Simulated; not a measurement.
# TiCuSn: one candidate of a structure search, part 2 of 3

Aim: relax a trial structure of TiCuSn and see where it ends.

DFT PBE, scalar-relativistic, plane waves, PAW.

### Step 3. A loose first relaxation

File input.yaml:

```yaml
crystal:
  lattice:
    - [3.83846297, 0.0, 0.0]
    - [0.0, 3.83846297, 0.0]
    - [0.0, 0.0, 4.5707851]
  atoms:
    - { symbol: Ti, position: [0.0, 0.0, 0.5] }
    - { symbol: Cu, position: [0.5, 0.5, 0.0] }
    - { symbol: Sn, position: [0.5, 0.5, 0.5] }
basis:
  ecutwfc: 420
kpoints:
  mp_grid: { grid: [4, 4, 4] }
hamiltonian:
  xc: pbe
scf:
  occupations: { method: gaussian, width: 0.1 }
  lower_state_search: "off"
output:
  forces: true
  stress: true
  eigenvalues: true
relax:
  adjacent_minimum: "off"
  f_tol: 0.04
  max_steps: 70
  cell: { stress_tol: 0.4 }
```

Launch:

```
$ dft run input.yaml --threads 1 --pin off --max-ram 2560MiB --backend cpu --events-out ev --progress --plain --runs-dir out
```

The log of the run:

```text
Warning: RAYON_NUM_THREADS=1 ignored (pool sized by the plan → 1); use --threads N
Engine: dft, x86_64-unknown-linux-gnu
Pseudopotentials: kind: paw
Pseudopotential: Ti, paw, valence charge 12, recommended cutoff 420 eV (normal), Ti.paw
Pseudopotential: Cu, paw, valence charge 19, recommended cutoff 420 eV (normal), Cu.paw
Pseudopotential: Sn, paw, valence charge 14, recommended cutoff 420 eV (normal), Sn.paw
Functional definition: PBE
  parameter kappa = 0.804
  parameter beta = 0.06672455060314922
  exchange = pbe_x(kappa = kappa, mu = beta*pi^2/3)
  correlation = pbe_c(beta = beta)
Crystal: 3 atoms, lattice volume = 67.345 Å³
Basis set: ecut = 420 eV, 1319 PW (Γ), exchange–correlation on 54×54×64 points (8 copies of the dense FFT grid, shifted against one another)
Bands: 27, of which v1, the nominal top of the filled ones, is band 23 counted from 1 (22 counted from 0)
Symmetry: 16 space group operations
Space group: P4/mmm (ITA 123), of the structure as read, at distance tolerance 4.1e-5 Å
k-points: 18 of 64
Non-local potential: Ti, projectors of the file, l = 0: 3, l = 1: 2, l = 2: 3, l = 3: 1
Non-local potential: Cu, projectors of the file, l = 0: 3, l = 1: 2, l = 2: 3, l = 3: 1
Non-local potential: Sn, projectors of the file, l = 0: 2, l = 1: 2, l = 2: 2, l = 3: 2
PAW form: soft (Blöchl's): semilocal exchange-correlation on the pseudo side does not see the compensation charge
PAW one-centre angular grid: Ti, 590 points (default); XC on 64 Gauss nodes
PAW one-centre angular grid: Cu, 590 points (default); XC on 64 Gauss nodes
PAW one-centre angular grid: Sn, 590 points (default); XC on 64 Gauss nodes
Initial density: superposition of atomic densities (neutral atoms: chi_scale 0, normalization atom), corrected by the library's trained network
Initial wavefunctions: pseudopotential atomic-orbital guess
Functional: x = pbe(κ = 0.804, μ = 0.2195149727645171), c = pbe(β = 0.06672455060314922)
SCF iter   1: F=—  HF=-15146.816531 eV  |F-HF|=—  |Δ(HF+E_count)|=         —  Δρ=1.19e-2  dr2=7.74e-2  ethr=1.77e-3  ⟨swp⟩=5.7  Hψ=1952  notcnv=0
preconditioner: auto → Kerker (q_TF=auto, 2.551 Å⁻¹)  [metal: Δε(μ)=0.085 eV  Ē_g=10.635 eV  σ=0.100 eV  W_gap=0.45  n_scr=18 (ndim 8)  ℏωp=24.4 eV  f_vac=0.003  D(μ)=3.48/eV (n_scr^D=28)]
SCF iter   2: F=—  HF=-15146.809057 eV  |F-HF|=—  |Δ(HF+E_count)|=   7.47e-3  Δρ=4.37e-3  dr2=8.45e-3  ethr=1.72e-4  ⟨swp⟩=2.0  Hψ=802  notcnv=0  defer=3
SCF iter   3: F=—  HF=-15146.807831 eV  |F-HF|=—  |Δ(HF+E_count)|=   1.23e-3  Δρ=3.12e-3  dr2=4.97e-3  ethr=1.88e-5  ⟨swp⟩=2.0  Hψ=831  notcnv=0  defer=4
SCF iter   4: F=—  HF=-15146.807595 eV  |F-HF|=—  |Δ(HF+E_count)|=   2.36e-4  Δρ=8.42e-4  dr2=2.40e-4  ethr=1.10e-5  ⟨swp⟩=2.0  Hψ=597  notcnv=0  defer=4
SCF iter   5: F=—  HF=-15146.807710 eV  |F-HF|=—  |Δ(HF+E_count)|=   1.15e-4  Δρ=2.03e-4  dr2=2.35e-5  ethr=5.34e-7  ⟨swp⟩=2.0  Hψ=662  notcnv=0  defer=4
SCF iter   6: F=—  HF=-15146.807658 eV  |F-HF|=—  |Δ(HF+E_count)|=   5.16e-5  Δρ=6.32e-5  dr2=4.22e-6  ethr=5.21e-8  ⟨swp⟩=2.2  Hψ=750  notcnv=0  defer=4
SCF iter   7: F=—  HF=-15146.807660 eV  |F-HF|=—  |Δ(HF+E_count)|=   1.60e-6  Δρ=3.48e-5  dr2=1.39e-6  ethr=9.39e-9  ⟨swp⟩=2.1  Hψ=737  notcnv=0  defer=4
SCF iter   8: F=—  HF=-15146.807660 eV  |F-HF|=—  |Δ(HF+E_count)|=   1.20e-7  Δρ=1.12e-5  dr2=1.95e-7  ethr=3.09e-9  ⟨swp⟩=2.1  Hψ=681  notcnv=0  defer=4
SCF iter   9: F=-15146.807660 eV  HF=-15146.807660 eV  |F-HF|=1.95e-8  |Δ(HF+E_count)|=   1.86e-8  Δρ=5.06e-6  dr2=3.83e-8  ethr=2.22e-10  ⟨swp⟩=4.8  Hψ=1749  notcnv=0
SCF 1 converged in 9 iterations: F = -15146.807660 eV  dr2 = 3.83e-8
relax step   1: F+E_penalty+E_count = -15146.80765995 eV  Δ(F+E_penalty+E_count) = +0.000e0 eV  max|allowed force component| = 2.482e-28 eV/Å  Δτ_max = 0.0000 Å  P = +6.731 GPa  Ω = 67.345 Å³  (9 SCF iters, dr2 threshold 1.00e-7 eV, accepted)
Crystal: 3 atoms, lattice volume = 70.561 Å³
Basis set: ecut = 420 eV, 1393 PW (Γ), exchange–correlation on 54×54×64 points (8 copies of the dense FFT grid, shifted against one another)
Initial density: handed on by an earlier stage of this run
Initial wavefunctions: those handed on with the density
iter 1 solved again at ethr=2.18e-4 eV; its pass at ethr=3.10e-3 eV (dr2=9.80e-2 eV) is discarded
SCF iter   1: F=—  HF=-15147.083347 eV  |F-HF|=—  |Δ(HF+E_count)|=         —  Δρ=1.28e-2  dr2=9.86e-2  ethr=2.18e-4  ⟨swp⟩=1.2  Hψ=2528  notcnv=0
preconditioner: auto → LDOS  [metal: Δε(μ)=0.074 eV  Ē_g=10.453 eV  σ=0.100 eV  W_gap=0.36  n_scr=18 (ndim 8)  ℏωp=23.8 eV  f_vac=0.010  D(μ)=4.11/eV (n_scr^D=36)  β→1.0]
SCF iter   2: F=—  HF=-15147.124304 eV  |F-HF|=—  |Δ(HF+E_count)|=   4.10e-2  Δρ=2.69e-2  dr2=3.16e-1  ethr=2.18e-4  ⟨swp⟩=2.1  Hψ=973  notcnv=0  recentre
SCF iter   3: F=—  HF=-15147.072516 eV  |F-HF|=—  |Δ(HF+E_count)|=   5.18e-2  Δρ=6.41e-3  dr2=2.53e-2  ethr=2.18e-4  ⟨swp⟩=2.0  Hψ=1102  notcnv=0  defer=4
SCF iter   4: F=—  HF=-15147.068952 eV  |F-HF|=—  |Δ(HF+E_count)|=   3.56e-3  Δρ=8.79e-4  dr2=1.16e-3  ethr=5.61e-5  ⟨swp⟩=2.0  Hψ=599  notcnv=0  defer=4
SCF iter   5: F=—  HF=-15147.068830 eV  |F-HF|=—  |Δ(HF+E_count)|=   1.22e-4  Δρ=2.84e-4  dr2=6.29e-5  ethr=2.58e-6  ⟨swp⟩=2.0  Hψ=603  notcnv=0  defer=4
SCF iter   6: F=—  HF=-15147.068829 eV  |F-HF|=—  |Δ(HF+E_count)|=   1.10e-6  Δρ=1.01e-4  dr2=1.02e-5  ethr=1.40e-7  ⟨swp⟩=2.0  Hψ=633  notcnv=0  defer=4
SCF iter   7: F=—  HF=-15147.068832 eV  |F-HF|=—  |Δ(HF+E_count)|=   2.90e-6  Δρ=9.14e-5  dr2=4.86e-6  ethr=2.27e-8  ⟨swp⟩=2.0  Hψ=640  notcnv=0  defer=4
SCF iter   8: F=—  HF=-15147.068831 eV  |F-HF|=—  |Δ(HF+E_count)|=   5.29e-7  Δρ=2.28e-5  dr2=3.12e-7  ethr=1.08e-8  ⟨swp⟩=2.1  Hψ=591  notcnv=0  defer=4
SCF iter   9: F=-15147.068831 eV  HF=-15147.068831 eV  |F-HF|=1.17e-8  |Δ(HF+E_count)|=   2.94e-8  Δρ=4.31e-6  dr2=1.14e-8  ethr=6.67e-10  ⟨swp⟩=4.7  Hψ=1571  notcnv=0
SCF 2 converged in 9 iterations: F = -15147.068831 eV  dr2 = 1.14e-8
relax step   2: F+E_penalty+E_count = -15147.06883130 eV  Δ(F+E_penalty+E_count) = -2.612e-1 eV  max|allowed force component| = 1.394e-29 eV/Å  Δτ_max = 0.0000 Å  P = +2.031 GPa  Ω = 70.561 Å³  energy of the carried Pulay correction = -1.242e-3 eV  (9 SCF iters, dr2 threshold 3.00e-7 eV, accepted)
Crystal: 3 atoms, lattice volume = 71.772 Å³
Basis set: ecut = 420 eV, 1409 PW (Γ), exchange–correlation on 54×54×64 points (8 copies of the dense FFT grid, shifted against one another)
iter 1 solved again at ethr=3.66e-5 eV; its pass at ethr=3.10e-3 eV (dr2=1.65e-2 eV) is discarded
SCF iter   1: F=—  HF=-15147.109284 eV  |F-HF|=—  |Δ(HF+E_count)|=         —  Δρ=5.38e-3  dr2=1.67e-2  ethr=3.66e-5  ⟨swp⟩=2.0  Hψ=2407  notcnv=0
preconditioner: auto → LDOS  [metal: Δε(μ)=0.046 eV  Ē_g=10.285 eV  σ=0.100 eV  W_gap=0.25  n_scr=18 (ndim 8)  ℏωp=23.6 eV  f_vac=0.012  D(μ)=4.05/eV (n_scr^D=36)  β→1.0]
SCF iter   2: F=—  HF=-15147.115237 eV  |F-HF|=—  |Δ(HF+E_count)|=   5.95e-3  Δρ=1.00e-2  dr2=4.34e-2  ethr=3.66e-5  ⟨swp⟩=2.1  Hψ=938  notcnv=0  recentre
SCF iter   3: F=—  HF=-15147.107490 eV  |F-HF|=—  |Δ(HF+E_count)|=   7.75e-3  Δρ=2.72e-3  dr2=4.44e-3  ethr=3.66e-5  ⟨swp⟩=2.1  Hψ=1050  notcnv=0  defer=3
SCF iter   4: F=—  HF=-15147.106889 eV  |F-HF|=—  |Δ(HF+E_count)|=   6.02e-4  Δρ=3.60e-4  dr2=2.06e-4  ethr=9.86e-6  ⟨swp⟩=2.0  Hψ=593  notcnv=0  defer=3
SCF iter   5: F=—  HF=-15147.106895 eV  |F-HF|=—  |Δ(HF+E_count)|=   6.59e-6  Δρ=1.47e-4  dr2=1.26e-5  ethr=4.57e-7  ⟨swp⟩=2.0  Hψ=626  notcnv=0  defer=3
SCF iter   6: F=—  HF=-15147.106894 eV  |F-HF|=—  |Δ(HF+E_count)|=   1.75e-6  Δρ=4.41e-5  dr2=1.78e-6  ethr=2.81e-8  ⟨swp⟩=2.0  Hψ=628  notcnv=0  defer=3
SCF iter   7: F=—  HF=-15147.106894 eV  |F-HF|=—  |Δ(HF+E_count)|=   6.22e-7  Δρ=3.50e-5  dr2=5.39e-7  ethr=6.67e-10  ⟨swp⟩=6.2  Hψ=2098  notcnv=0
SCF iter   8: F=-15147.106894 eV  HF=-15147.106894 eV  |F-HF|=3.10e-8  |Δ(HF+E_count)|=   7.26e-8  Δρ=7.32e-6  dr2=3.30e-8  ethr=6.67e-10  ⟨swp⟩=5.1  Hψ=1926  notcnv=0
SCF 3 converged in 8 iterations: F = -15147.106894 eV  dr2 = 3.30e-8
relax step   3: F+E_penalty+E_count = -15147.10689418 eV  Δ(F+E_penalty+E_count) = -3.806e-2 eV  max|allowed force component| = 1.630e-29 eV/Å  Δτ_max = 0.0000 Å  P = +0.749 GPa  Ω = 71.772 Å³  energy of the carried Pulay correction = -1.720e-3 eV  (8 SCF iters, dr2 threshold 3.00e-7 eV, accepted)
Crystal: 3 atoms, lattice volume = 72.745 Å³
Basis set: ecut = 420 eV, 1441 PW (Γ), exchange–correlation on 54×54×64 points (8 copies of the dense FFT grid, shifted against one another)
iter 1 solved again at ethr=2.14e-5 eV; its pass at ethr=3.10e-3 eV (dr2=9.64e-3 eV) is discarded
SCF iter   1: F=—  HF=-15147.112498 eV  |F-HF|=—  |Δ(HF+E_count)|=         —  Δρ=3.75e-3  dr2=9.75e-3  ethr=2.14e-5  ⟨swp⟩=2.0  Hψ=2347  notcnv=0
preconditioner: auto → LDOS  [metal: Δε(μ)=0.052 eV  Ē_g=10.236 eV  σ=0.100 eV  W_gap=0.29  n_scr=18 (ndim 8)  ℏωp=23.4 eV  f_vac=0.016  D(μ)=4.03/eV (n_scr^D=36)  β→1.0]
SCF iter   2: F=—  HF=-15147.115101 eV  |F-HF|=—  |Δ(HF+E_count)|=   2.60e-3  Δρ=6.84e-3  dr2=2.06e-2  ethr=2.14e-5  ⟨swp⟩=2.1  Hψ=890  notcnv=0  recentre
SCF iter   3: F=—  HF=-15147.111489 eV  |F-HF|=—  |Δ(HF+E_count)|=   3.61e-3  Δρ=1.81e-3  dr2=2.06e-3  ethr=2.14e-5  ⟨swp⟩=2.0  Hψ=890  notcnv=0
SCF iter   4: F=—  HF=-15147.111189 eV  |F-HF|=—  |Δ(HF+E_count)|=   3.00e-4  Δρ=2.41e-4  dr2=8.38e-5  ethr=4.58e-6  ⟨swp⟩=2.0  Hψ=683  notcnv=0
SCF iter   5: F=—  HF=-15147.111222 eV  |F-HF|=—  |Δ(HF+E_count)|=   3.27e-5  Δρ=1.14e-4  dr2=7.24e-6  ethr=1.86e-7  ⟨swp⟩=2.0  Hψ=563  notcnv=0
SCF iter   6: F=—  HF=-15147.111221 eV  |F-HF|=—  |Δ(HF+E_count)|=   7.73e-7  Δρ=3.24e-5  dr2=9.00e-7  ethr=1.61e-8  ⟨swp⟩=2.3  Hψ=747  notcnv=0
SCF iter   7: F=-15147.111221 eV  HF=-15147.111221 eV  |F-HF|=2.48e-7  |Δ(HF+E_count)|=   3.61e-7  Δρ=1.82e-5  dr2=1.94e-7  ethr=6.67e-10  ⟨swp⟩=5.7  Hψ=1996  notcnv=0
SCF 4 converged in 7 iterations: F = -15147.111221 eV  dr2 = 1.94e-7
relax step   4: F+E_penalty+E_count = -15147.11122120 eV  Δ(F+E_penalty+E_count) = -4.327e-3 eV  max|allowed force component| = 3.366e-29 eV/Å  Δτ_max = 0.0000 Å  P = -0.097 GPa  Ω = 72.745 Å³  energy of the carried Pulay correction = -2.069e-3 eV  (7 SCF iters, dr2 threshold 3.00e-7 eV, accepted)
Basis set: ecut = 420 eV, 1441 PW (Γ), exchange–correlation on 54×54×72 points (8 copies of the dense FFT grid, shifted against one another)
Initial wavefunctions: pseudopotential atomic-orbital guess (no wavefunctions were taken with the density)
iter 1 solved again at ethr=1.07e-7 eV; its pass at ethr=3.10e-3 eV (dr2=4.82e-5 eV) is discarded
SCF iter   1: F=—  HF=-15147.110975 eV  |F-HF|=—  |Δ(HF+E_count)|=         —  Δρ=9.05e-4  dr2=1.52e-5  ethr=1.07e-7  ⟨swp⟩=3.6  Hψ=3369  notcnv=0
preconditioner: auto → LDOS  [metal: Δε(μ)=0.054 eV  Ē_g=10.204 eV  σ=0.100 eV  W_gap=0.30  n_scr=18 (ndim 8)  ℏωp=23.4 eV  f_vac=0.015  D(μ)=4.07/eV (n_scr^D=36)  β→1.0]
SCF iter   2: F=—  HF=-15147.113828 eV  |F-HF|=—  |Δ(HF+E_count)|=   2.85e-3  Δρ=3.40e-4  dr2=5.57e-5  ethr=3.39e-8  ⟨swp⟩=2.1  Hψ=895  notcnv=0
SCF iter   3: F=—  HF=-15147.113835 eV  |F-HF|=—  |Δ(HF+E_count)|=   6.51e-6  Δρ=2.90e-4  dr2=3.55e-5  ethr=3.39e-8  ⟨swp⟩=2.1  Hψ=895  notcnv=0
SCF iter   4: F=—  HF=-15147.113831 eV  |F-HF|=—  |Δ(HF+E_count)|=   3.45e-6  Δρ=1.00e-4  dr2=4.33e-6  ethr=3.39e-8  ⟨swp⟩=2.0  Hψ=609  notcnv=0
SCF iter   5: F=—  HF=-15147.113825 eV  |F-HF|=—  |Δ(HF+E_count)|=   6.22e-6  Δρ=2.33e-5  dr2=2.64e-7  ethr=9.62e-9  ⟨swp⟩=2.0  Hψ=598  notcnv=0
SCF iter   6: F=—  HF=-15147.113825 eV  |F-HF|=—  |Δ(HF+E_count)|=   3.36e-8  Δρ=6.63e-6  dr2=2.30e-8  ethr=5.86e-10  ⟨swp⟩=2.0  Hψ=579  notcnv=0
SCF iter   7: F=-15147.113825 eV  HF=-15147.113825 eV  |F-HF|=8.62e-10  |Δ(HF+E_count)|=   3.17e-9  Δρ=1.06e-6  dr2=1.01e-9  ethr=4.27e-12  ⟨swp⟩=3.4  Hψ=1945  notcnv=0
SCF 5 converged in 7 iterations: F = -15147.113825 eV  dr2 = 1.01e-9
relax step   5: F+E_penalty+E_count = -15147.11382479 eV  Δ(F+E_penalty+E_count) = -2.604e-3 eV  max|allowed force component| = 3.050e-29 eV/Å  Δτ_max = 0.0000 Å  P = -0.071 GPa  Ω = 72.745 Å³  stress off target by 1.10e-1 GPa  SCF on the basis re-selected at this cell (its energy is not comparable with the rows above)  (7 SCF iters)
basis re-selected at this cell: Δ(F+E_penalty+E_count) = -2.604e-3 eV, ΔP = +0.026 GPa vs the last step (what re-selecting the basis moved, of the pressure what is left beyond the Pulay correction that the steps carried, after the strain that the cell walked since its last selection, with what the two solves' SCF thresholds leave and, on support functions, any second-order correction that the steps lacked; it is no measure of the basis error at this ecutwfc). The dense FFT grid was sized anew with the basis: this SCF ran on 27×27×36 points, the steps before it on 27×27×32, so part of this shift can come from that change (see relax.cell in the input reference). This SCF's stress stands 1.10e-1 GPa from its target on what of the cell is left free (relax.cell.stress_tol is 4.00e-1 GPa) and its largest allowed force component is 3.05e-29 eV/Å (relax.f_tol is 4.00e-2 eV/Å): within both
SCF converged after 7 iterations
Free energy (F): -15147.113825 eV
Harris-Foulkes:  -15147.113825 eV  (|F-HF|=8.62e-10)
Internal energy: -15147.093523 eV  (E = F + TS)
E sigma→0 (E₀):  -15147.103674 eV
Entropy (-TS):   -0.020301 eV (-6.767 meV/atom)
Fermi energy:    8.974623 eV
--- Per-component energies (eV) ---
  E_band       = -814.107197
  E_kinetic    = 758.244993
  E_local      = -7658.954064  (includes V_loc(G=0)·N_el)
  E_nonlocal   = 377.119333
  E_hartree    = 3517.690472
  E_xc         = -565.834080
  E_vxc        = -328.710366  (∫ρ·V_xc dr)
  E_paw        = -6857.523694  (= ΣΔE_a)
  E_vpaw       = -997.187071  (= ΣTr[D̂ρ^β])
  E_aug_tail   = 0.000387  (compensation charges beyond the density's cutoff)
  E_ewald      = -4717.836871
  E_smearing   = -0.020301  (= −TS)
  E_closure    = -0.000000  (closes the sum)
  Σ components = -15147.113825   (vs F -15147.113825, Δ=0.00e0)
--- Forces (eV/Å), atoms counted from 1 ---
  atom   1  Ti    -0.00000000    -0.00000000     0.00000000
  atom   2  Cu    -0.00000000     0.00000000     0.00000000
  atom   3  Sn    -0.00000000    -0.00000000     0.00000000
  max |Σ_I F_I| component: 1.06e-28 eV/Å
--- Stress (GPa, compression-positive) ---
       -0.110137       0.000000      -0.000000
        0.000000      -0.110137       0.000000
       -0.000000       0.000000       0.008618
  P = ⅓ Tr σ = -0.0706 GPa (-0.706 kbar)
--- Band table (eV; the first three rows and the last of 18) ---
  k-point 0: bands = ["-103.0803", "-60.6505", "-60.3904", "-60.3904", "-48.4812", "-24.9904", "-24.6292", "-24.6292", "-11.9411", "-11.8833", "-11.8257", "-11.8010", "-11.8010", "-0.1892", "6.2263", "6.6496", "6.6496", "6.7377", "7.0019", "7.1021", "7.8249", "8.4950", "9.7028", "9.7491", "9.7491", "10.4523", "10.4523"]
  k-point 1: bands = ["-103.0803", "-60.6506", "-60.3903", "-60.3903", "-48.4812", "-24.9906", "-24.6292", "-24.6292", "-11.9301", "-11.8833", "-11.8256", "-11.8001", "-11.8001", "0.0396", "5.1508", "6.2775", "6.5711", "6.5711", "6.7610", "7.0043", "8.4733", "9.1515", "9.6244", "9.6244", "9.6987", "10.8881", "10.8881"]
  k-point 2: bands = ["-103.0803", "-60.6507", "-60.3903", "-60.3903", "-48.4811", "-24.9909", "-24.6292", "-24.6292", "-11.9191", "-11.8832", "-11.8255", "-11.7993", "-11.7993", "0.3327", "4.1024", "6.2972", "6.4977", "6.4977", "6.7851", "7.0066", "8.4508", "9.4854", "9.5532", "9.5532", "9.6945", "11.3226", "11.3226"]
  k-point 17: bands = ["-103.0803", "-60.6507", "-60.3905", "-60.3905", "-48.4790", "-24.9875", "-24.6498", "-24.6498", "-11.8957", "-11.8943", "-11.8136", "-11.8136", "-11.7423", "2.2063", "5.3940", "5.8671", "5.8671", "6.7357", "7.0920", "8.0490", "8.0490", "8.0888", "8.4349", "8.4349", "9.7593", "10.3746", "11.4417"]
--- Relaxed structure (4 steps of the walk, 4 accepted, 1 SCFs on fresh bases) ---
  F+E_penalty+E_count = -15147.11382479 eV   max|allowed force component| = 3.050e-29 eV/Å   (the final SCF, on the basis selected at the relaxed cell)
  cell:  # Å, volume = 72.7450 Å³
    - [3.8330179300574905, -5.678226228222393e-35, 6.359585796446626e-34]
    - [-1.1356452456444787e-35, 3.8330179300574905, -9.08516196515583e-35]
    - [1.0818141115104171e-34, -1.081847689191619e-34, 4.951324032845321]
  atoms:
    - { symbol: Ti, position: [-2.525161549692371e-35, 1.2804952792265874e-35, 0.5] }
    - { symbol: Cu, position: [0.5000000000000001, 0.5000000000000001, -8.778260108546344e-37] }
    - { symbol: Sn, position: [0.5000000000000001, 0.5000000000000001, 0.5] }
```

Wall time 22 s (1 thread of Intel Xeon Platinum 8259CL at 2.50GHz (Skylake/Cascade Lake), shared host); peak memory 0.42 GiB.

Step by step:

| step | E - E(step 1) (eV/cell) | largest force component (eV/Å) | pressure (GPa) | volume (Å³) |
| --- | --- | --- | --- | --- |
| 1 | 0.0000 | 0.0000 | 6.73 | 67.35 |
| 2 | -0.2612 | 0.0000 | 2.03 | 70.56 |
| 3 | -0.2992 | 0.0000 | 0.75 | 71.77 |
| 4 | -0.3036 | 0.0000 | -0.10 | 72.74 |
| 5 | -0.3062 | 0.0000 | -0.07 | 72.74 |

Step 1 is the start. Step 5 repeats the geometry before it on a plane-wave basis chosen anew for that cell, so its energy need not be comparable with the rows above.

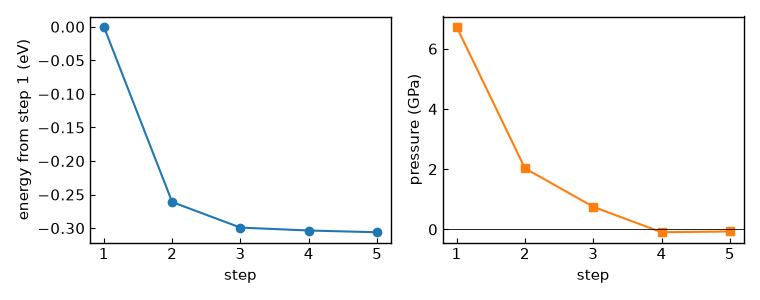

Energy and pressure along the relaxation.

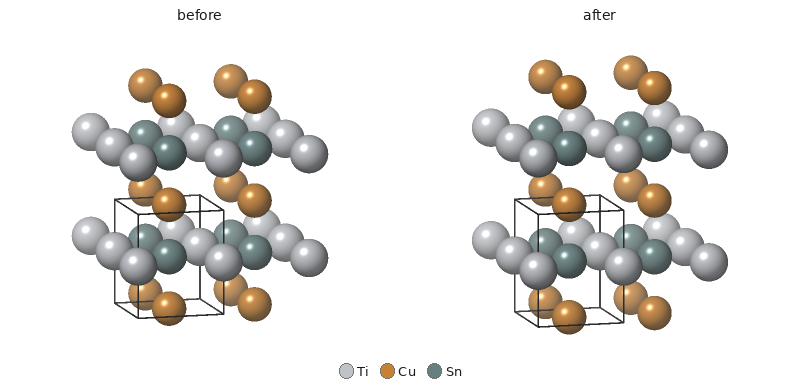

Before and after, at one scale.

|  | before | after | change |
| --- | --- | --- | --- |
| a (Å) | 3.838 | 3.833 | -0.1 % |
| b (Å) | 3.838 | 3.833 | -0.1 % |
| c (Å) | 4.571 | 4.951 | +8.3 % |
| volume (Å³/atom) | 22.45 | 24.25 | +8.0 % |
| shortest distance (Å) | 2.285 | 2.476 | +8.3 % |
| space group (0.01 Å) | P4/mmm | P4/mmm | same |

The run keeps the 16 symmetry operations of the start, so it could not have lowered the symmetry.

(Part 2 of 3 ends here.)
